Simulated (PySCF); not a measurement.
## Electronic structure of C₄H₈B₂FN in real space

Input

```
{"job": {"kind": "nmr", "xc": "PBE0", "basis": "pcSseg-1"}, "charge": 0, "multiplicity": 1}
B      3.322799     0.130573    -0.699456
N      1.917543     0.055454    -0.662626
B      1.060261     0.126134     0.458405
C     -0.471380     0.008373     0.245763
C     -1.282697    -0.092053    -0.825449
C     -2.546766    -0.066847    -0.018511
F     -3.370627    -1.163923    -0.126361
C     -1.632313    -0.039582     1.227360
H      3.909407     0.269983     0.301758
H      3.874479     0.054177    -1.730604
H      1.452572    -0.069124    -1.553050
H      1.516554     0.267915     1.525916
H     -1.137199    -0.148836    -1.889445
H     -3.186066     0.812103    -0.156377
H     -1.750011     0.820697     1.883424
H     -1.684156    -0.956102     1.810292
```

Command:

```sh
OMP_NUM_THREADS=1 python probes_run.py task.json out
```

Geometry: GFN2-xTB.

Computed with PBE0/pcSseg-1, SCF density, gas phase, non-relativistic (PySCF).

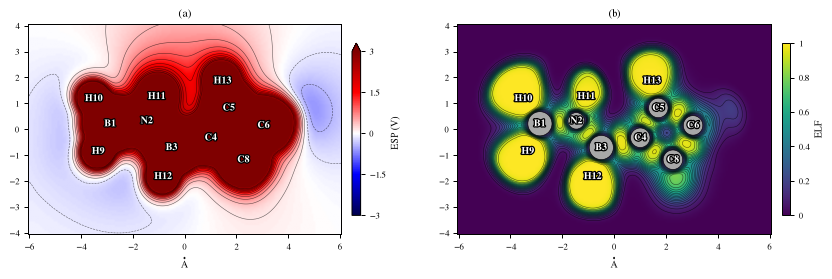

Figure 1. (a) molecular electrostatic potential; (b) ELF on the plane of atoms B3, N2 and H11. Grey discs cover the atomic cores in the ELF map.

**Interpret the plot.**

The plane passes through B, N, C and H nuclei. C–C (1.35 Å): the ELF peaks at about 0.90 between the atoms: a covalent bond. B–N (1.41 Å): the ELF peaks at about 0.95 between the atoms (a short, strongly polar bond). C–B (1.55 Å): the ELF peaks at about 1 between the atoms: localised, covalent bonding. N–H (1.01 Å): the ELF climbs to about 1 towards the hydrogen, as it does in any bond to H: an ordinary covalent bond to hydrogen. C–C (1.50 Å): the ELF peaks at about 0.95 between the atoms; a covalent bond. In this plane, outside the dense part of the molecule, the potential is most negative (−0.6 V) near F7, which lies off the plane.

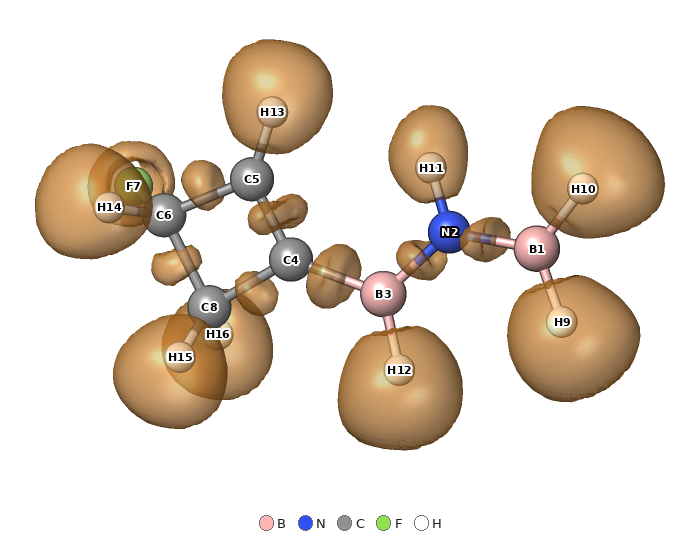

Figure 2. Isosurface of the ELF at 0.85 (orange), seen at a tilt. Only the valence region is drawn (cores and ρ < 0.01 e/Å³ removed).

**Where are the electrons localised?**

At this value the surface marks out one region between bonded B–C atoms (shared pairs), two regions between bonded B–N atoms (shared pairs), four regions between bonded C–C atoms (shared pairs), eight regions around hydrogen nuclei and one region wrapped around F (its lone pairs, merged into a ring or cap).


 C–F (1.38 Å): the ELF peaks at about 0.85 between the atoms (a shared but strongly polarised pair).

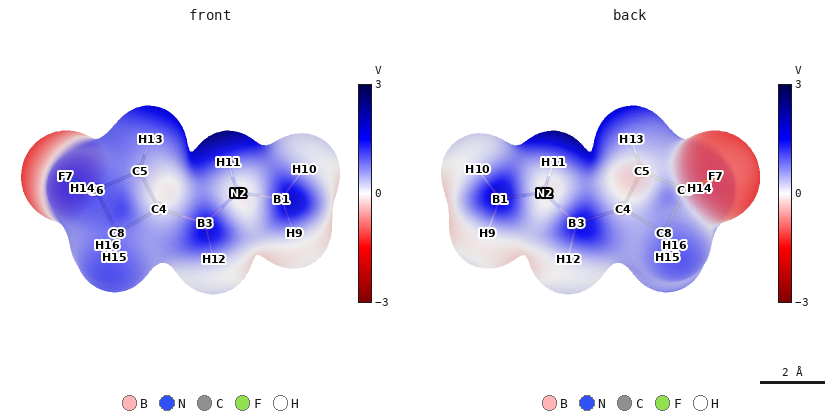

Figure 3. The electrostatic potential painted on the density surface at 0.004 e/bohr³, seen from the front and from behind; red is negative and blue positive.

**Which sites attract a positive test charge, and which a negative one?**

A positive charge is drawn to the negative regions and a negative charge to the positive ones. The most negative region (about −1.1 V) lies over F7, the most positive (about +2.5 V) over H11.

Run time: the PBE0/pcSseg-1 NMR shielding run behind this (16 atoms in its input) took 2.1 min on one thread of Intel Xeon at 2.5 GHz, with a peak memory of 0.78 GiB. The host was shared with other jobs.
